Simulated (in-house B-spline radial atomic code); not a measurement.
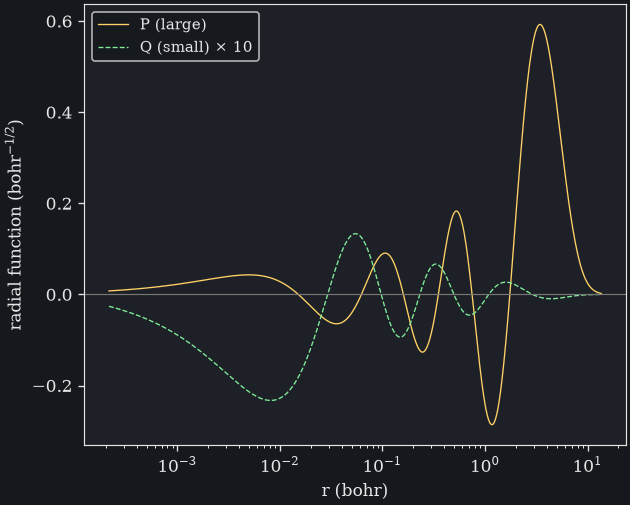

The neptunium ion Np⁺ in the configuration [Rn] 5f4 6d1 7s1 (open shells shared over both j by 2j + 1). The calculation used an in-house B-spline radial code at this level: Dirac-Hartree-Fock, average of configuration, Fermi nucleus, basis-set limit.

The plot shows the large and small radial components of the 7s1/2 spinor.

Describe it and give its main numbers.

Answer. The spinor has κ = −1: the large component has l = 0 and 6 radial nodes (r = 0.0151, 0.0623, 0.160, 0.351, 0.748 and 1.75 bohr), the small one has l = 1. The small component carries 0.0039 % of the norm; ⟨r⟩ = 3.90 bohr and the eigenvalue is −11.3 eV.

Timing: the run behind this took 1.9 s of wall time on one thread (processor not recorded).
